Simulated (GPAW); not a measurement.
**linear Pt chain, spacing 2.672 A: a list in the functional**

Aim: see how far moments and order energies of linear Pt chain, spacing 2.672 A move with the functional, and what each set costs.

Program: GPAW 26.7.0. Level of theory: several functionals; plane waves with GPAW's PAW setups, scalar-relativistic. Results are calculated unless marked as measured.

## (1) The starting structure

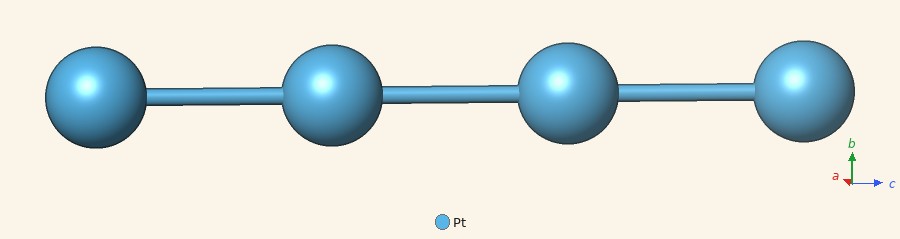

Start, viewed from the side, with the c axis across the page; platinum blue. 1×1×3 cells are drawn. Some periodic images of atoms are drawn too.

The cell holds 1 atom: 1 Pt. Cell: a = 12.000 Å, b = 12.000 Å, c = 2.672 Å, α = 90.0°, β = 90.0°, γ = 90.0°. model lattice. Vacuum lies along a and b. The structure's axis is c.

## (2) Set 1 (LDA), start ferro +

Each set takes another functional on the same cell and mesh.

File order1.py:

```python
import json
import numpy as np
from ase import Atoms
from ase.parallel import paropen, parprint
from gpaw import GPAW

atoms = Atoms(['Pt'],
    cell=[[12.0, 0.0, 0.0],
         [0.0, 12.0, 0.0],
         [0.0, 0.0, 2.672]],
    scaled_positions=[[0.5, 0.5, 0.0]],
    pbc=True,
    magmoms=[0.6])
atoms.calc = GPAW(mode={'name': 'pw', 'ecut': 600},
    xc='LDA',
    kpts={'size': (1, 1, 10), 'gamma': True},
    occupations={'name': 'fermi-dirac', 'width': 0.05},
    convergence={'density': 1e-05, 'energy': 1e-05},
    maxiter=200,
    symmetry={'tolerance': 1e-4},
    txt='order1.txt')
e = atoms.get_potential_energy(force_consistent=True)
res = {'free_energy': e, 'energy_sigma0': atoms.get_potential_energy(), 'fermi_energy': atoms.calc.get_fermi_level()}
res['moments'] = atoms.get_magnetic_moments().tolist()
res['total'] = atoms.get_magnetic_moment()
parprint('site moments (muB):', np.round(res['moments'], 3))
parprint(f"total moment: {res['total']:.3f} muB")
parprint(f'free energy: {e:.6f} eV')
atoms.calc.write('order1.gpw')
with paropen('results.json', 'w') as f:
    json.dump(res, f)
```

Run with:

```console
$ OMP_NUM_THREADS=1 python3 order1.py > order1.log
```

The program printed:

```text
site moments (muB): [0.705]
total moment: 0.788 muB
free energy: -3.735737 eV

--- order1.txt ---
Input parameters:
  mode=PW(ecut=600),
  convergence={'density': 1e-05, 'energy': 1e-05},
  kpts=MonkhorstPack(size=(1, 1, 10), gamma=True),
  maxiter=200,
  occupations=Occupations(name='fermi-dirac', width=0.05),
  symmetry=Symmetry(tolerance=0.0001),
  xc=XC(name='LDA')

Diagonalizing LCAO Hamiltonian
Converting LCAO to pw mode
        .----------------------------.
       /|                            |
      / |                            |
     /  .----------------------------.
    /  /                            /
   /  /                            /
  /  /                            /
 *  /              Pt            /
 | /                            /
 |/                            /
 *----------------------------*

Atoms  # Å, Bohr magnetons
|   | symbol |        x |        y |        z |    initial magnetic moments |
|---|--------|----------|----------|----------|-----------------------------|
| 0 |     Pt | 6.000000 | 6.000000 | 0.000000 | ( 0.0000,  0.0000,  0.6000) |

Unit cell  # Å
| periodic |         x |         y |        z |   lengths |    angles |
|----------|-----------|-----------|----------|-----------|-----------|
|      yes | 12.000000 |  0.000000 | 0.000000 | 12.000000 | 90.000000 |
|      yes |  0.000000 | 12.000000 | 0.000000 | 12.000000 | 90.000000 |
|      yes |  0.000000 |  0.000000 | 2.672000 |  2.672000 | 90.000000 |

Number of symmetries: 16

BZ-sampling:
  Number of BZ points: 10
  Number of IBZ points: 6

  Monkhorst-Pack size: [1, 1, 10]
  Monkhorst-Pack shift: [0.0, 0.0, 0.05]

Plane wave coefficients: 12911
Cutoff: 600.0 eV

Spin-components: 2 (collinear spins)
Bands:           12
Projectors:      6
Spin-degeneracy: 1
Datatype:        complex128

Parallelization:
  kpt:    1
  domain: 1
  band:   1

Density:
  Valence electrons: 16.0
  Components: 2
  Grid points: [70 70 16]
  Charge: 0.0  # |e|

Potential:
  Grid points: [70 70 16]

[... setups left out ...]
Reference energy: -500096.748869  # eV

eigensolver:
  PPCG
  Converge bands: occupied
  niter=2

density mixing:
  MSR1-Mixer
  Pratt-step length: 0.05
  Maximum mixing coefficient: 0.75
  Old densities: 10
  SVD Regularization: 0.005
  Good broyden scale: 1.0
  Trust region scale: 1.0
  Backstep threshold: 4.0
  History deletion threshold: 6.0
  Fourier metric: weight=20.0, sigma=0.015

occupation numbers:
  Fermi-Dirac:
    width: 0.0500  # eV

poisson solver:
  ecut: 4800.0  # eV

xc functional:
  name: None

convergence criteria:
- Maximum integral of absolute [dens]ity change: 1e-05 electrons / valence electron
- Maximum [total energy] change in last 3 cyles: 1e-05 eV / valence electron
- Maximum integral of absolute [eigenst]ate change: 4e-08 eV^2 / valence electron
maximum number of iterations: 200

SCF iterations
|iter     |      energy | eigst |  dens |  magmom |
|---------|-------------|-------|-------|---------|
|iter:   1|       0s |   -5.008999 | +0.35 |       |  +0.5987|
|iter:   2|       1s |   -4.633106 | -0.88 | -0.83 |  +0.5780|
|iter:   3|       3s |   -3.786951 | -0.37 | -0.89 |  +0.4614|
|iter:   4|       4s |   -3.712062 | -1.46 | -1.40 |  +0.4312|
|iter:   5|       5s |   -3.715120 | -2.00 | -1.78 |  +0.4588|
|iter:   6|       6s |   -3.717978 | -2.58 | -2.01 |  +0.5432|
|iter:   7|       8s |   -3.717876 | -3.10 | -2.25 |  +0.5961|
|iter:   8|       9s |   -3.718293 | -3.65 | -2.55 |  +0.6410|
|iter:   9|      10s |   -3.718697 | -3.95 | -2.64 |  +0.7163|
|iter:  10|      11s |   -3.718854 | -4.25 | -2.82 |  +0.7948|
|iter:  11|      13s |   -3.718921 | -4.81 | -3.29 |  +0.7692|
|iter:  12|      14s |   -3.718878c| -5.27 | -3.57 |  +0.7771|
|iter:  13|      15s |   -3.718870c| -5.60 | -3.83 |  +0.7861|
|iter:  14|      17s |   -3.718880c| -6.05 | -4.07 |  +0.7874|
|iter:  15|      18s |   -3.718892c| -6.45 | -4.28 |  +0.7884|
|iter:  16|      19s |   -3.718894c| -6.84 | -5.20c|  +0.7881|
|iter:  17|      20s |   -3.718893c| -7.22 | -5.21c|  +0.7880|
|iter:  18|      21s |   -3.718892c| -7.53c| -5.78c|  +0.7881|

Converged in 18 steps
Energy contributions relative to reference atoms: (reference = -500096.748869)

Energy contributions:
  Kinetic:         -17.783213
  Coulomb:          15.026002
  Zero:             -0.646075
  External:          0.000000
  Xc:               -0.298761
  Entropy:          -0.033689
  Spinorbit:         0.000000
  ----------------------------
  Free energy:      -3.735737
  Extrapolated:     -3.718892

dipole moment: (0.000002, 0.000002, -9.057457)  # |e|*Ang

Total magnetic moment: (0.000000, 0.000000, 0.788070)

Local magnetic moments
|        x |        y |        z |
|----------|----------|----------|
| 0.000000 | 0.000000 | 0.704946 |  # Pt   0

Fermi level: -5.762
Eigenvalues  # (at kpt = [0.000, 0.000, 0.000])
| band index |      eig [eV] | occ [0-1] |      eig [eV] | occ [0-1] |
|------------|---------------|-----------|---------------|-----------|
|          0 |       -57.442 |     1.000 |       -56.931 |     1.000 |
|          1 |       -56.757 |     1.000 |       -56.414 |     1.000 |
|          2 |       -56.757 |     1.000 |       -56.414 |     1.000 |
|          3 |       -10.492 |     1.000 |       -10.154 |     1.000 |
|          4 |        -6.858 |     1.000 |        -6.564 |     1.000 |
|          5 |        -6.759 |     1.000 |        -6.408 |     1.000 |
|          6 |        -6.759 |     1.000 |        -6.408 |     1.000 |
|          7 |        -5.712 |     0.270 |        -5.231 |     0.000 |
|          8 |        -5.712 |     0.270 |        -5.231 |     0.000 |
|          9 |        -1.943 |     0.000 |        -1.832 |     0.000 |
|         10 |        -1.943 |     0.000 |        -1.832 |     0.000 |
|         11 |         0.406 |     0.000 |         0.417 |     0.000 |

No gap
No difference between direct/indirect transitions
```

Run time: 25 s. Hardware: 1 MPI rank of Intel Xeon 6975P-C (Granite Rapids), shared host; peak memory 0.34 GiB.

Spin moment in the augmentation sphere by atom:

```
atom  spin moment in the augmentation sphere (μB)
 Pt1                                        0.705
```

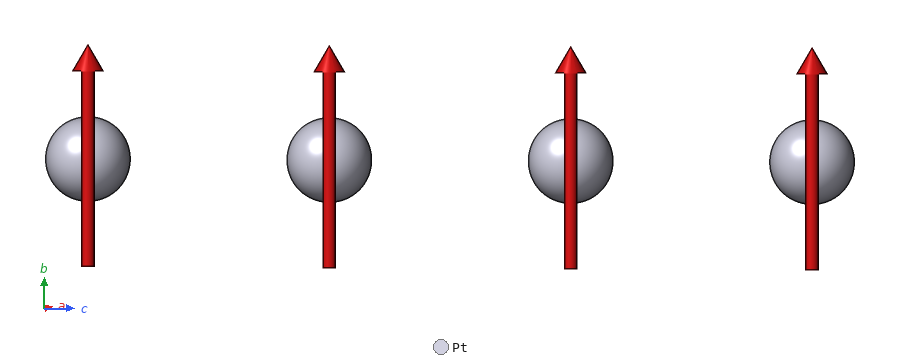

Spin moment in the augmentation sphere as arrows, the longest 0.705 μB. Up and down stand for the sign. Arrows give size and sign along the axis of quantisation, drawn up and down the page. 1×1×3 cells are drawn. Some periodic images of atoms are drawn too.

This step gave:

```
magnetization : 0.7881 μB
final state   : ferromagnetic
```

After 18 cycles the largest moment stands at 0.705 μB.

## (3) Set 1 (LDA), start antiferro q=(0,0,1/2) +-

The second start gives the energy difference between the two end states, the quantity that is followed from set to set. Its q is in fractions of the reciprocal vectors of the first run's cell.

order2.py is the script of step 2 with these lines changed:

```diff
@@ -6,12 +6,13 @@
 
-atoms = Atoms(['Pt'],
+atoms = Atoms(['Pt', 'Pt'],
     cell=[[12.0, 0.0, 0.0],
          [0.0, 12.0, 0.0],
-         [0.0, 0.0, 2.672]],
-    scaled_positions=[[0.5, 0.5, 0.0]],
+         [0.0, 0.0, 5.344]],
+    scaled_positions=[[0.5, 0.5, 0.0],
+         [0.5, 0.5, 0.5]],
     pbc=True,
-    magmoms=[0.6])
+    magmoms=[0.6, -0.6])
 atoms.calc = GPAW(mode={'name': 'pw', 'ecut': 600},
     xc='LDA',
-    kpts={'size': (1, 1, 10), 'gamma': True},
+    kpts={'size': (1, 1, 5), 'gamma': True},
     occupations={'name': 'fermi-dirac', 'width': 0.05},
@@ -20,3 +21,3 @@
     symmetry={'tolerance': 1e-4},
-    txt='order1.txt')
+    txt='order2.txt')
 e = atoms.get_potential_energy(force_consistent=True)
@@ -28,3 +29,3 @@
 parprint(f'free energy: {e:.6f} eV')
-atoms.calc.write('order1.gpw')
+atoms.calc.write('order2.gpw')
 with paropen('results.json', 'w') as f:
```

Run with:

```console
$ OMP_NUM_THREADS=1 python3 order2.py > order2.log
```

The program printed:

```text
site moments (muB): [-0.  0.]
total moment: 0.000 muB
free energy: -7.444460 eV

--- order2.txt ---
Input parameters:
  mode=PW(ecut=600),
  convergence={'density': 1e-05, 'energy': 1e-05},
  kpts=MonkhorstPack(size=(1, 1, 5), gamma=True),
  maxiter=200,
  occupations=Occupations(name='fermi-dirac', width=0.05),
  symmetry=Symmetry(tolerance=0.0001),
  xc=XC(name='LDA')

Diagonalizing LCAO Hamiltonian
Converting LCAO to pw mode
        .----------------------------.
       /|                            |
      / |                            |
     /  |                            |
    /   |                            |
   /    |                            |
  /     |                            |
 *      .----------Pt----------------.
 |     /                            /
 |    /                            /
 |   /                            /
 |  /              Pt            /
 | /                            /
 |/                            /
 *----------------------------*

Atoms  # Å, Bohr magnetons
|   | symbol |        x |        y |        z |    initial magnetic moments |
|---|--------|----------|----------|----------|-----------------------------|
| 0 |     Pt | 6.000000 | 6.000000 | 0.000000 | ( 0.0000,  0.0000,  0.6000) |
| 1 |     Pt | 6.000000 | 6.000000 | 2.672000 | ( 0.0000,  0.0000, -0.6000) |

Number of symmetries: 16

BZ-sampling:
  Number of BZ points: 5
  Number of IBZ points: 3

  Monkhorst-Pack size: [1, 1, 5]
  Monkhorst-Pack shift: [0, 0, 0]

Plane wave coefficients: 25741
Cutoff: 600.0 eV

Spin-components: 2 (collinear spins)
Bands:           24
Projectors:      12
Spin-degeneracy: 1
[...]
|iter:  15|      40s |   -7.398458c| -6.65 | -6.24c|  +0.0000|
|iter:  16|      43s |   -7.398458c| -7.07 | -6.67c|  +0.0000|
|iter:  17|      45s |   -7.398458c| -7.42c| -6.91c|  +0.0000|

Converged in 17 steps
Energy contributions relative to reference atoms: (reference = -1000193.497738)

Energy contributions:
  Kinetic:         -35.992465
  Coulomb:          30.659561
  Zero:             -1.306673
  External:          0.000000
  Xc:               -0.712879
  Entropy:          -0.092004
  Spinorbit:         0.000000
  ----------------------------
  Free energy:      -7.444460
  Extrapolated:     -7.398458

dipole moment: (0.000004, 0.000004, -18.079156)  # |e|*Ang

Total magnetic moment: (0.000000, 0.000000, 0.000001)

Local magnetic moments
|        x |        y |         z |
|----------|----------|-----------|
| 0.000000 | 0.000000 | -0.000000 |  # Pt   0
| 0.000000 | 0.000000 |  0.000001 |  # Pt   1

Fermi level: -5.780
Eigenvalues  # (at kpt = [0.000, 0.000, 0.000])
| band index |      eig [eV] | occ [0-1] |      eig [eV] | occ [0-1] |
|------------|---------------|-----------|---------------|-----------|
|          0 |       -57.480 |     1.000 |       -57.480 |     1.000 |
|        ... |               |           |               |           |
|          6 |       -10.274 |     1.000 |       -10.274 |     1.000 |
|          7 |        -8.113 |     1.000 |        -8.113 |     1.000 |
|          8 |        -8.113 |     1.000 |        -8.113 |     1.000 |
|          9 |        -6.675 |     1.000 |        -6.675 |     1.000 |
[...]
|         19 |        -1.511 |     0.000 |        -1.511 |     0.000 |
|         20 |         0.410 |     0.000 |         0.410 |     0.000 |
|         21 |         0.439 |     0.000 |         0.439 |     0.000 |
|        ... |               |           |               |           |
|         23 |         1.727 |     0.000 |         1.727 |     0.000 |

No gap
No difference between direct/indirect transitions
```

The job ended after 51 s (1 MPI rank; peak memory 0.57 GiB).

The spin moment in the augmentation sphere vanishes on all atoms.

This step gave:

| Quantity | Value |
| --- | --- |
| final state | non-magnetic |

This start lies +13.5 meV a seeded atom from the first; its moments have collapsed.

## (4) Set 2 (PBE), start ferro +

order1.py is the script of step 2 with these lines changed:

```diff
@@ -14,3 +14,3 @@
 atoms.calc = GPAW(mode={'name': 'pw', 'ecut': 600},
-    xc='LDA',
+    xc='PBE',
     kpts={'size': (1, 1, 10), 'gamma': True},
```

Run with:

```console
$ OMP_NUM_THREADS=1 python3 order1.py > order1.log
```

The program printed:

```text
site moments (muB): [0.882]
total moment: 0.966 muB
free energy: -3.296971 eV

--- order1.txt ---
Input parameters:
  mode=PW(ecut=600),
  convergence={'density': 1e-05, 'energy': 1e-05},
  kpts=MonkhorstPack(size=(1, 1, 10), gamma=True),
  maxiter=200,
  occupations=Occupations(name='fermi-dirac', width=0.05),
  symmetry=Symmetry(tolerance=0.0001),
  xc=XC(name='PBE')

Diagonalizing LCAO Hamiltonian
[...]
|          3 |       -10.079 |     1.000 |        -9.685 |     1.000 |
|          4 |        -6.557 |     1.000 |        -6.155 |     1.000 |
[...]
|          8 |        -5.455 |     0.704 |        -4.742 |     0.000 |
|          9 |        -1.676 |     0.000 |        -1.534 |     0.000 |
|         10 |        -1.676 |     0.000 |        -1.534 |     0.000 |
|         11 |         0.366 |     0.000 |         0.370 |     0.000 |

No gap
No difference between direct/indirect transitions


[key lines of the parts left out:]
Free energy:      -3.296971
Converged in 18 steps
dipole moment: (0.000002, 0.000002, -9.019051)  # |e|*Ang
Fermi level: -5.412
```

Wall time 26 s (1 MPI rank); peak memory 0.37 GiB.

Read from the output:

```
magnetization  : 0.9662 μB
final state    : ferromagnetic
largest moment : 0.8819 μB
```

The largest moment moves by +0.18 μB from set 1, at 1.0 times its CPU time.

## (5) Set 2 (PBE), start antiferro q=(0,0,1/2) +-

order2.py is the script of step 3 with these lines changed:

```diff
@@ -15,3 +15,3 @@
 atoms.calc = GPAW(mode={'name': 'pw', 'ecut': 600},
-    xc='LDA',
+    xc='PBE',
     kpts={'size': (1, 1, 5), 'gamma': True},
```

Run with:

```console
$ OMP_NUM_THREADS=1 python3 order2.py > order2.log
```

The program printed:

```text
site moments (muB): [-0. -0.]
total moment: -0.000 muB
free energy: -6.540636 eV

--- order2.txt ---
Input parameters:
  mode=PW(ecut=600),
  convergence={'density': 1e-05, 'energy': 1e-05},
  kpts=MonkhorstPack(size=(1, 1, 5), gamma=True),
  maxiter=200,
  occupations=Occupations(name='fermi-dirac', width=0.05),
  symmetry=Symmetry(tolerance=0.0001),
  xc=XC(name='PBE')

Diagonalizing LCAO Hamiltonian
[...]
|          9 |        -6.338 |     1.000 |        -6.338 |     1.000 |
[...]
|         19 |        -1.137 |     0.000 |        -1.137 |     0.000 |
|         20 |         0.368 |     0.000 |         0.368 |     0.000 |
|         21 |         0.817 |     0.000 |         0.817 |     0.000 |
|        ... |               |           |               |           |
|         23 |         1.703 |     0.000 |         1.703 |     0.000 |

No gap
No difference between direct/indirect transitions


[key lines of the parts left out:]
Free energy:      -6.540636
Converged in 17 steps
dipole moment: (0.000004, 0.000004, -18.012407)  # |e|*Ang
Fermi level: -5.470
```

Elapsed: 57 s, on 1 MPI rank; peak memory 0.63 GiB.

Numbers from this step:

| Item | Value |
| --- | --- |
| final state | non-magnetic |

This start lies +26.7 meV a seeded atom from the first, a change of +13.1 meV since set 1; its moments have collapsed.

## (6) Set 3 (revPBE), start ferro +

order1.py is the script of step 4 with these lines changed:

```diff
@@ -14,3 +14,3 @@
 atoms.calc = GPAW(mode={'name': 'pw', 'ecut': 600},
-    xc='PBE',
+    xc='revPBE',
     kpts={'size': (1, 1, 10), 'gamma': True},
```

Run with:

```console
$ OMP_NUM_THREADS=1 python3 order1.py > order1.log
```

The program printed:

```text
site moments (muB): [0.879]
total moment: 0.954 muB
free energy: -3.107306 eV

--- order1.txt ---
Input parameters:
  mode=PW(ecut=600),
  convergence={'density': 1e-05, 'energy': 1e-05},
  kpts=MonkhorstPack(size=(1, 1, 10), gamma=True),
  maxiter=200,
  occupations=Occupations(name='fermi-dirac', width=0.05),
  symmetry=Symmetry(tolerance=0.0001),
  xc=XC(name='revPBE')

Diagonalizing LCAO Hamiltonian
[...]
|          3 |        -9.941 |     1.000 |        -9.550 |     1.000 |
|          4 |        -6.426 |     1.000 |        -6.026 |     1.000 |
[...]
|          8 |        -5.344 |     0.737 |        -4.613 |     0.000 |
|          9 |        -1.545 |     0.000 |        -1.416 |     0.000 |
|         10 |        -1.545 |     0.000 |        -1.416 |     0.000 |
|         11 |         0.287 |     0.000 |         0.288 |     0.000 |

No gap
No difference between direct/indirect transitions


[key lines of the parts left out:]
Free energy:      -3.107306
Converged in 17 steps
dipole moment: (0.000002, 0.000002, -9.003441)  # |e|*Ang
Fermi level: -5.293
```

Elapsed: 25 s, on 1 MPI rank; peak memory 0.37 GiB.

Numbers from this step:

| Property | Result |
| --- | --- |
| magnetization | 0.9537 μB |
| final state | ferromagnetic |
| largest moment | 0.8790 μB |

The largest moment is that of set 2, at 0.97 times its CPU time.

## (7) Set 3 (revPBE), start antiferro q=(0,0,1/2) +-

order2.py is the script of step 5 with these lines changed:

```diff
@@ -15,3 +15,3 @@
 atoms.calc = GPAW(mode={'name': 'pw', 'ecut': 600},
-    xc='PBE',
+    xc='revPBE',
     kpts={'size': (1, 1, 5), 'gamma': True},
```

Run with:

```console
$ OMP_NUM_THREADS=1 python3 order2.py > order2.log
```

The program printed:

```text
site moments (muB): [0. 0.]
total moment: 0.000 muB
free energy: -6.157571 eV

--- order2.txt ---
Input parameters:
  mode=PW(ecut=600),
  convergence={'density': 1e-05, 'energy': 1e-05},
  kpts=MonkhorstPack(size=(1, 1, 5), gamma=True),
  maxiter=200,
  occupations=Occupations(name='fermi-dirac', width=0.05),
  symmetry=Symmetry(tolerance=0.0001),
  xc=XC(name='revPBE')

Diagonalizing LCAO Hamiltonian
[...]
|          9 |        -6.221 |     1.000 |        -6.221 |     1.000 |
[...]
|         19 |        -1.001 |     0.000 |        -1.001 |     0.000 |
|         20 |         0.288 |     0.000 |         0.288 |     0.000 |
|         21 |         0.942 |     0.000 |         0.942 |     0.000 |
|        ... |               |           |               |           |
|         23 |         1.632 |     0.000 |         1.632 |     0.000 |

No gap
No difference between direct/indirect transitions


[key lines of the parts left out:]
Free energy:      -6.157571
Converged in 17 steps
dipole moment: (0.000004, 0.000004, -17.991684)  # |e|*Ang
Fermi level: -5.372
```

Elapsed: 56 s, on 1 MPI rank; peak memory 0.64 GiB.

Numbers from this step:

```
final state : non-magnetic
```

This start lies +28.5 meV a seeded atom from the first, a change of +1.9 meV since set 2; its moments have collapsed.

[end of part 1 of 2]

[Logs and program files are shortened in this print: banners, set-up blocks, solver, clock and traceback lines can be left out without a mark of their own.]

[Logs are printed without paths, hosts, clocks, repeated set-up lines and the standing remarks that a program may print on its own settings, such as how far it seeks lower states.]

[Hosts, paths, dates, database ids (printed as entryN), source tags and the programs' standing remarks are cut or masked in the printed files.]

[Where a cell is said to come from a database of computed structures, the database is the Materials Project.]
